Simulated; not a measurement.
**Molecular dynamics of AlNH₆ (part 1 of 3)**

The run: molecular dynamics of AlNH₆. Method and program: RKS BHLYP-D4/def2-SVP.

It belongs to a series of runs on one base structure; here: dynamics from the highest image of the converged band. Figures and captions count atoms from 1; the log counts them from 0 in places.

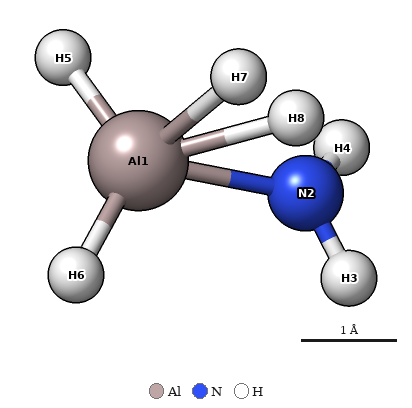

The structure as given in the input (ball-and-stick view, seen at a tilt; atoms are numbered from 1 in the order of the input). Sticks mark near contacts.

**The input**
```yaml
crystal:
  periodic: [false, false, false]
  atoms:
    - { symbol: Al, position_ang: [-0.016909, 0.078458, 0.182016] }
    - { symbol: "N", position_ang: [-0.036975, 0.227708, 2.077952] }
    - { symbol: H, position_ang: [-0.827765, -0.050408, 2.642048] }
    - { symbol: H, position_ang: [0.809069, 0.160365, 2.626725] }
    - { symbol: H, position_ang: [1.409291, -0.143051, -0.44415] }
    - { symbol: H, position_ang: [-1.365194, -0.441725, -0.440704] }
    - { symbol: H, position_ang: [-0.212672, 1.862974, 0.464423] }
    - { symbol: H, position_ang: [-0.174043, 1.428882, 1.35809] }
basis:
  gaussian: { orbitals: def2-SVP }
hamiltonian:
  xc: { name: BHLYP }
  dispersion: d4
md:
  timestep: 0.5
  n_steps: 200
  ensemble: nve
  temperature: 100.0
  initial_velocities: maxwell_boltzmann
  seed: 7089
```

Run on 1 thread of Intel Xeon (Granite Rapids), 192 GiB of memory available, shared host.

Launch command:
```bash
dft run input.yaml --threads 1 --pin off --max-ram 2048MiB --backend cpu --events-out ev --progress --plain --runs-dir out
```

**Output**
```
Engine: dft, x86_64-unknown-linux-gnu
Functional definition: BHLYP
  parameter a = 0.5
  exchange = (1 - a)*b88_x + a*exact_x
  correlation = lyp_c
661 factors; integrals over basis functions are off by at most 4.3e-4 eV
mean field evaluation 1: about -8175.7582 eV, gradient 4.2e1 eV
mean field evaluation 2: about -8174.4893 eV, gradient 4.7e1 eV
mean field evaluation 4: about -8179.3107 eV, gradient 3.0e-1 eV
mean field evaluation 8: about -8179.3117 eV, gradient 6.5e-3 eV
mean field -8179.31168788 eV, -300.5841603931 hartree, gradient 4.9e-5 eV, S^2 0.000000; 0 other end points of the search recorded, 0 dependent functions left out
the calculation of the forces begins
reference -8179.31184987 eV, -300.5841663459 hartree; 13, 13 occupied and 49, 49 virtual orbitals, 661 factors
md step     0: t =     0.00 fs  T =   100.0 K  F+E_penalty+E_count = -8179.42618795 eV  E_kin = 0.077556 eV  conserved = -8179.34863195 eV  (21 SCF iters)
these checks for a lower state are left out or cut short: starts, cluster_reference, orbital_swaps, neighbouring_geometries, increment
661 factors; integrals over basis functions are off by at most 4.2e-4 eV
mean field evaluation 16: about -8179.3108 eV, gradient 1.9e-2 eV
mean field -8179.31084963 eV, -300.5841295881 hartree, gradient 9.0e-6 eV, S^2 0.000000; 0 other end points of the search recorded, 0 dependent functions left out
the calculation of the forces begins
reference -8179.31101196 eV, -300.5841355535 hartree; 13, 13 occupied and 49, 49 virtual orbitals, 661 factors
md step     1: t =     0.50 fs  T =    98.8 K  F+E_penalty+E_count = -8179.42522515 eV  E_kin = 0.076615 eV  conserved = -8179.34861019 eV  (22 SCF iters)
[... from here on the SCF iterations and repeated set-up lines of each step are left out, up to the last step ...]
md step     2: t =     1.00 fs  T =    94.9 K  F+E_penalty+E_count = -8179.42218123 eV  E_kin = 0.073633 eV  conserved = -8179.34854853 eV  (22 SCF iters)
md step     3: t =     1.50 fs  T =    89.7 K  F+E_penalty+E_count = -8179.41803654 eV  E_kin = 0.069564 eV  conserved = -8179.34847219 eV  (22 SCF iters)
md step     4: t =     2.00 fs  T =    84.6 K  F+E_penalty+E_count = -8179.41400405 eV  E_kin = 0.065595 eV  conserved = -8179.34840895 eV  (22 SCF iters)
md step     5: t =     2.50 fs  T =    80.9 K  F+E_penalty+E_count = -8179.41109330 eV  E_kin = 0.062715 eV  conserved = -8179.34837863 eV  (22 SCF iters)
md step     6: t =     3.00 fs  T =    79.2 K  F+E_penalty+E_count = -8179.40979714 eV  E_kin = 0.061410 eV  conserved = -8179.34838710 eV  (22 SCF iters)
md step     7: t =     3.50 fs  T =    79.4 K  F+E_penalty+E_count = -8179.40999851 eV  E_kin = 0.061574 eV  conserved = -8179.34842500 eV  (22 SCF iters)
md step     8: t =     4.00 fs  T =    80.8 K  F+E_penalty+E_count = -8179.41111916 eV  E_kin = 0.062648 eV  conserved = -8179.34847088 eV  (22 SCF iters)
md step     9: t =     4.50 fs  T =    82.5 K  F+E_penalty+E_count = -8179.41245806 eV  E_kin = 0.063959 eV  conserved = -8179.34849894 eV  (22 SCF iters)
md step    10: t =     5.00 fs  T =    83.9 K  F+E_penalty+E_count = -8179.41359547 eV  E_kin = 0.065106 eV  conserved = -8179.34848967 eV  (22 SCF iters)
md step    11: t =     5.50 fs  T =    85.4 K  F+E_penalty+E_count = -8179.41469333 eV  E_kin = 0.066253 eV  conserved = -8179.34844027 eV  (22 SCF iters)
md step    12: t =     6.00 fs  T =    87.9 K  F+E_penalty+E_count = -8179.41653224 eV  E_kin = 0.068163 eV  conserved = -8179.34836910 eV  (22 SCF iters)
md step    13: t =     6.50 fs  T =    92.7 K  F+E_penalty+E_count = -8179.42022383 eV  E_kin = 0.071915 eV  conserved = -8179.34830870 eV  (22 SCF iters)
md step    14: t =     7.00 fs  T =   101.1 K  F+E_penalty+E_count = -8179.42670812 eV  E_kin = 0.078419 eV  conserved = -8179.34828957 eV  (22 SCF iters)
md step    15: t =     7.50 fs  T =   113.4 K  F+E_penalty+E_count = -8179.43629108 eV  E_kin = 0.087970 eV  conserved = -8179.34832155 eV  (22 SCF iters)
md step    16: t =     8.00 fs  T =   129.1 K  F+E_penalty+E_count = -8179.44849316 eV  E_kin = 0.100105 eV  conserved = -8179.34838823 eV  (22 SCF iters)
md step    17: t =     8.50 fs  T =   146.8 K  F+E_penalty+E_count = -8179.46230467 eV  E_kin = 0.113849 eV  conserved = -8179.34845538 eV  (22 SCF iters)
md step    18: t =     9.00 fs  T =   165.3 K  F+E_penalty+E_count = -8179.47670944 eV  E_kin = 0.128219 eV  conserved = -8179.34849065 eV  (22 SCF iters)
md step    19: t =     9.50 fs  T =   184.0 K  F+E_penalty+E_count = -8179.49118517 eV  E_kin = 0.142705 eV  conserved = -8179.34847995 eV  (22 SCF iters)
md step    20: t =    10.00 fs  T =   203.1 K  F+E_penalty+E_count = -8179.50592973 eV  E_kin = 0.157497 eV  conserved = -8179.34843255 eV  (22 SCF iters)
md step    21: t =    10.50 fs  T =   223.5 K  F+E_penalty+E_count = -8179.52172994 eV  E_kin = 0.173356 eV  conserved = -8179.34837370 eV  (22 SCF iters)
md step    22: t =    11.00 fs  T =   246.6 K  F+E_penalty+E_count = -8179.53957166 eV  E_kin = 0.191238 eV  conserved = -8179.34833322 eV  (22 SCF iters)
md step    23: t =    11.50 fs  T =   273.2 K  F+E_penalty+E_count = -8179.56018067 eV  E_kin = 0.211849 eV  conserved = -8179.34833191 eV  (22 SCF iters)
md step    24: t =    12.00 fs  T =   303.4 K  F+E_penalty+E_count = -8179.58369537 eV  E_kin = 0.235322 eV  conserved = -8179.34837369 eV  (22 SCF iters)
md step    25: t =    12.50 fs  T =   336.7 K  F+E_penalty+E_count = -8179.60960156 eV  E_kin = 0.261158 eV  conserved = -8179.34844344 eV  (22 SCF iters)
md step    26: t =    13.00 fs  T =   371.9 K  F+E_penalty+E_count = -8179.63695981 eV  E_kin = 0.288447 eV  conserved = -8179.34851283 eV  (22 SCF iters, 3 dispersion substeps)
md step    27: t =    13.50 fs  T =   407.8 K  F+E_penalty+E_count = -8179.66483313 eV  E_kin = 0.316280 eV  conserved = -8179.34855294 eV  (22 SCF iters, 3 dispersion substeps)
md step    28: t =    14.00 fs  T =   443.8 K  F+E_penalty+E_count = -8179.69271923 eV  E_kin = 0.344170 eV  conserved = -8179.34854911 eV  (22 SCF iters, 3 dispersion substeps)
md step    29: t =    14.50 fs  T =   480.0 K  F+E_penalty+E_count = -8179.72076381 eV  E_kin = 0.372254 eV  conserved = -8179.34850955 eV  (22 SCF iters, 3 dispersion substeps)
md step    30: t =    15.00 fs  T =   517.3 K  F+E_penalty+E_count = -8179.74962632 eV  E_kin = 0.401164 eV  conserved = -8179.34846188 eV  (22 SCF iters, 3 dispersion substeps)
md step    31: t =    15.50 fs  T =   556.5 K  F+E_penalty+E_count = -8179.78005822 eV  E_kin = 0.431621 eV  conserved = -8179.34843762 eV  (22 SCF iters, 3 dispersion substeps)
md step    32: t =    16.00 fs  T =   598.2 K  F+E_penalty+E_count = -8179.81242483 eV  E_kin = 0.463970 eV  conserved = -8179.34845529 eV  (22 SCF iters, 3 dispersion substeps)
md step    33: t =    16.50 fs  T =   642.0 K  F+E_penalty+E_count = -8179.84642766 eV  E_kin = 0.497916 eV  conserved = -8179.34851151 eV  (22 SCF iters, 3 dispersion substeps)
md step    34: t =    17.00 fs  T =   686.7 K  F+E_penalty+E_count = -8179.88116290 eV  E_kin = 0.532579 eV  conserved = -8179.34858423 eV  (22 SCF iters, 3 dispersion substeps)
md step    35: t =    17.50 fs  T =   730.9 K  F+E_penalty+E_count = -8179.91546520 eV  E_kin = 0.566820 eV  conserved = -8179.34864537 eV  (22 SCF iters, 3 dispersion substeps)
md step    36: t =    18.00 fs  T =   773.2 K  F+E_penalty+E_count = -8179.94834327 eV  E_kin = 0.599668 eV  conserved = -8179.34867561 eV  (22 SCF iters, 3 dispersion substeps)
md step    37: t =    18.50 fs  T =   813.1 K  F+E_penalty+E_count = -8179.97928214 eV  E_kin = 0.630609 eV  conserved = -8179.34867338 eV  (22 SCF iters, 3 dispersion substeps)
md step    38: t =    19.00 fs  T =   850.5 K  F+E_penalty+E_count = -8180.00827670 eV  E_kin = 0.659624 eV  conserved = -8179.34865274 eV  (22 SCF iters, 3 dispersion substeps)
md step    39: t =    19.50 fs  T =   885.8 K  F+E_penalty+E_count = -8180.03562326 eV  E_kin = 0.686990 eV  conserved = -8179.34863323 eV  (23 SCF iters, 3 dispersion substeps)
md step    40: t =    20.00 fs  T =   919.3 K  F+E_penalty+E_count = -8180.06162594 eV  E_kin = 0.712999 eV  conserved = -8179.34862674 eV  (22 SCF iters, 3 dispersion substeps)
md step    41: t =    20.50 fs  T =   951.3 K  F+E_penalty+E_count = -8180.08640778 eV  E_kin = 0.737776 eV  conserved = -8179.34863218 eV  (22 SCF iters, 3 dispersion substeps)
md step    42: t =    21.00 fs  T =   981.6 K  F+E_penalty+E_count = -8180.10991154 eV  E_kin = 0.761270 eV  conserved = -8179.34864138 eV  (22 SCF iters, 3 dispersion substeps)
md step    43: t =    21.50 fs  T =  1010.0 K  F+E_penalty+E_count = -8180.13200564 eV  E_kin = 0.783354 eV  conserved = -8179.34865135 eV  (22 SCF iters, 3 dispersion substeps)
md step    44: t =    22.00 fs  T =  1036.5 K  F+E_penalty+E_count = -8180.15251418 eV  E_kin = 0.803842 eV  conserved = -8179.34867197 eV  (22 SCF iters, 3 dispersion substeps)
md step    45: t =    22.50 fs  T =  1060.4 K  F+E_penalty+E_count = -8180.17108251 eV  E_kin = 0.822369 eV  conserved = -8179.34871312 eV  (22 SCF iters, 3 dispersion substeps)
md step    46: t =    23.00 fs  T =  1080.9 K  F+E_penalty+E_count = -8180.18704937 eV  E_kin = 0.838284 eV  conserved = -8179.34876581 eV  (22 SCF iters, 3 dispersion substeps)
md step    47: t =    23.50 fs  T =  1097.0 K  F+E_penalty+E_count = -8180.19960465 eV  E_kin = 0.850807 eV  conserved = -8179.34879762 eV  (22 SCF iters, 3 dispersion substeps)
md step    48: t =    24.00 fs  T =  1108.2 K  F+E_penalty+E_count = -8180.20827982 eV  E_kin = 0.859503 eV  conserved = -8179.34877669 eV  (22 SCF iters, 3 dispersion substeps)
md step    49: t =    24.50 fs  T =  1115.0 K  F+E_penalty+E_count = -8180.21341590 eV  E_kin = 0.864713 eV  conserved = -8179.34870333 eV  (22 SCF iters, 3 dispersion substeps)
md step    50: t =    25.00 fs  T =  1118.6 K  F+E_penalty+E_count = -8180.21615544 eV  E_kin = 0.867540 eV  conserved = -8179.34861499 eV  (22 SCF iters, 3 dispersion substeps)
md step    51: t =    25.50 fs  T =  1120.9 K  F+E_penalty+E_count = -8180.21786989 eV  E_kin = 0.869307 eV  conserved = -8179.34856298 eV  (22 SCF iters, 3 dispersion substeps)
md step    52: t =    26.00 fs  T =  1122.8 K  F+E_penalty+E_count = -8180.21938354 eV  E_kin = 0.870806 eV  conserved = -8179.34857749 eV  (22 SCF iters, 3 dispersion substeps)
md step    53: t =    26.50 fs  T =  1124.2 K  F+E_penalty+E_count = -8180.22050932 eV  E_kin = 0.871859 eV  conserved = -8179.34865021 eV  (22 SCF iters, 3 dispersion substeps)
md step    54: t =    27.00 fs  T =  1123.6 K  F+E_penalty+E_count = -8180.22016694 eV  E_kin = 0.871425 eV  conserved = -8179.34874152 eV  (22 SCF iters, 3 dispersion substeps)
md step    55: t =    27.50 fs  T =  1119.4 K  F+E_penalty+E_count = -8180.21698915 eV  E_kin = 0.868188 eV  conserved = -8179.34880145 eV  (22 SCF iters, 3 dispersion substeps)
md step    56: t =    28.00 fs  T =  1110.6 K  F+E_penalty+E_count = -8180.21009653 eV  E_kin = 0.861304 eV  conserved = -8179.34879223 eV  (22 SCF iters, 3 dispersion substeps)
md step    57: t =    28.50 fs  T =  1097.2 K  F+E_penalty+E_count = -8180.19968353 eV  E_kin = 0.850978 eV  conserved = -8179.34870588 eV  (22 SCF iters, 3 dispersion substeps)
md step    58: t =    29.00 fs  T =  1081.2 K  F+E_penalty+E_count = -8180.18713230 eV  E_kin = 0.838559 eV  conserved = -8179.34857358 eV  (22 SCF iters, 3 dispersion substeps)
md step    59: t =    29.50 fs  T =  1065.1 K  F+E_penalty+E_count = -8180.17452123 eV  E_kin = 0.826065 eV  conserved = -8179.34845612 eV  (22 SCF iters, 3 dispersion substeps)
md step    60: t =    30.00 fs  T =  1051.2 K  F+E_penalty+E_count = -8180.16368174 eV  E_kin = 0.815269 eV  conserved = -8179.34841289 eV  (22 SCF iters, 3 dispersion substeps)
md step    61: t =    30.50 fs  T =  1040.3 K  F+E_penalty+E_count = -8180.15529551 eV  E_kin = 0.806834 eV  conserved = -8179.34846180 eV  (22 SCF iters, 3 dispersion substeps)
md step    62: t =    31.00 fs  T =  1031.6 K  F+E_penalty+E_count = -8180.14862870 eV  E_kin = 0.800065 eV  conserved = -8179.34856415 eV  (22 SCF iters, 3 dispersion substeps)
md step    63: t =    31.50 fs  T =  1023.1 K  F+E_penalty+E_count = -8180.14212273 eV  E_kin = 0.793473 eV  conserved = -8179.34864944 eV  (22 SCF iters, 3 dispersion substeps)
md step    64: t =    32.00 fs  T =  1013.2 K  F+E_penalty+E_count = -8180.13447094 eV  E_kin = 0.785811 eV  conserved = -8179.34865990 eV  (22 SCF iters, 3 dispersion substeps)
md step    65: t =    32.50 fs  T =  1001.8 K  F+E_penalty+E_count = -8180.12551180 eV  E_kin = 0.776931 eV  conserved = -8179.34858119 eV  (22 SCF iters, 3 dispersion substeps)
md step    66: t =    33.00 fs  T =   990.3 K  F+E_penalty+E_count = -8180.11645398 eV  E_kin = 0.768007 eV  conserved = -8179.34844692 eV  (22 SCF iters, 3 dispersion substeps)
md step    67: t =    33.50 fs  T =   981.3 K  F+E_penalty+E_count = -8180.10935748 eV  E_kin = 0.761038 eV  conserved = -8179.34831989 eV  (22 SCF iters, 3 dispersion substeps)
md step    68: t =    34.00 fs  T =   977.2 K  F+E_penalty+E_count = -8180.10616200 eV  E_kin = 0.757900 eV  conserved = -8179.34826154 eV  (22 SCF iters, 3 dispersion substeps)
md step    69: t =    34.50 fs  T =   979.2 K  F+E_penalty+E_count = -8180.10774914 eV  E_kin = 0.759450 eV  conserved = -8179.34829910 eV  (22 SCF iters, 3 dispersion substeps)
md step    70: t =    35.00 fs  T =   986.5 K  F+E_penalty+E_count = -8180.11353190 eV  E_kin = 0.765123 eV  conserved = -8179.34840908 eV  (22 SCF iters, 3 dispersion substeps)
md step    71: t =    35.50 fs  T =   997.1 K  F+E_penalty+E_count = -8180.12181875 eV  E_kin = 0.773289 eV  conserved = -8179.34852932 eV  (22 SCF iters, 3 dispersion substeps)
md step    72: t =    36.00 fs  T =  1008.5 K  F+E_penalty+E_count = -8180.13076415 eV  E_kin = 0.782168 eV  conserved = -8179.34859607 eV  (22 SCF iters, 3 dispersion substeps)
md step    73: t =    36.50 fs  T =  1019.6 K  F+E_penalty+E_count = -8180.13933164 eV  E_kin = 0.790745 eV  conserved = -8179.34858648 eV  (22 SCF iters, 3 dispersion substeps)
md step    74: t =    37.00 fs  T =  1030.4 K  F+E_penalty+E_count = -8180.14764688 eV  E_kin = 0.799116 eV  conserved = -8179.34853073 eV  (22 SCF iters, 3 dispersion substeps)
md step    75: t =    37.50 fs  T =  1041.9 K  F+E_penalty+E_count = -8180.15654729 eV  E_kin = 0.808061 eV  conserved = -8179.34848620 eV  (22 SCF iters, 3 dispersion substeps)
md step    76: t =    38.00 fs  T =  1055.0 K  F+E_penalty+E_count = -8180.16672287 eV  E_kin = 0.818231 eV  conserved = -8179.34849209 eV  (22 SCF iters, 3 dispersion substeps)
md step    77: t =    38.50 fs  T =  1069.6 K  F+E_penalty+E_count = -8180.17811186 eV  E_kin = 0.829565 eV  conserved = -8179.34854666 eV  (22 SCF iters, 3 dispersion substeps)
md step    78: t =    39.00 fs  T =  1084.7 K  F+E_penalty+E_count = -8180.18990109 eV  E_kin = 0.841280 eV  conserved = -8179.34862081 eV  (22 SCF iters, 3 dispersion substeps)
md step    79: t =    39.50 fs  T =  1098.9 K  F+E_penalty+E_count = -8180.20094636 eV  E_kin = 0.852259 eV  conserved = -8179.34868700 eV  (22 SCF iters, 3 dispersion substeps)
md step    80: t =    40.00 fs  T =  1110.8 K  F+E_penalty+E_count = -8180.21019577 eV  E_kin = 0.861463 eV  conserved = -8179.34873290 eV  (22 SCF iters, 3 dispersion substeps)
md step    81: t =    40.50 fs  T =  1119.4 K  F+E_penalty+E_count = -8180.21688873 eV  E_kin = 0.868130 eV  conserved = -8179.34875865 eV  (22 SCF iters, 3 dispersion substeps)
md step    82: t =    41.00 fs  T =  1124.1 K  F+E_penalty+E_count = -8180.22057028 eV  E_kin = 0.871804 eV  conserved = -8179.34876633 eV  (22 SCF iters, 3 dispersion substeps)
md step    83: t =    41.50 fs  T =  1124.7 K  F+E_penalty+E_count = -8180.22106226 eV  E_kin = 0.872306 eV  conserved = -8179.34875643 eV  (22 SCF iters, 3 dispersion substeps)
md step    84: t =    42.00 fs  T =  1121.4 K  F+E_penalty+E_count = -8180.21845253 eV  E_kin = 0.869723 eV  conserved = -8179.34872995 eV  (22 SCF iters, 3 dispersion substeps)
md step    85: t =    42.50 fs  T =  1114.5 K  F+E_penalty+E_count = -8180.21307908 eV  E_kin = 0.864388 eV  conserved = -8179.34869081 eV  (22 SCF iters, 3 dispersion substeps)
md step    86: t =    43.00 fs  T =  1104.8 K  F+E_penalty+E_count = -8180.20547628 eV  E_kin = 0.856831 eV  conserved = -8179.34864519 eV  (22 SCF iters, 3 dispersion substeps)
md step    87: t =    43.50 fs  T =  1093.0 K  F+E_penalty+E_count = -8180.19628468 eV  E_kin = 0.847683 eV  conserved = -8179.34860172 eV  (22 SCF iters, 3 dispersion substeps)
md step    88: t =    44.00 fs  T =  1079.9 K  F+E_penalty+E_count = -8180.18612054 eV  E_kin = 0.837549 eV  conserved = -8179.34857204 eV  (22 SCF iters, 3 dispersion substeps)
md step    89: t =    44.50 fs  T =  1066.1 K  F+E_penalty+E_count = -8180.17539112 eV  E_kin = 0.826822 eV  conserved = -8179.34856896 eV  (22 SCF iters, 3 dispersion substeps)
```

Time and hardware: the BHLYP-D4/def2-SVP dynamics run behind this (8 atoms in its input) took 2.5 min of wall time on one thread of Intel Xeon 6975P-C (Granite Rapids). The machine was shared, so the time is rough. The program was a development build.
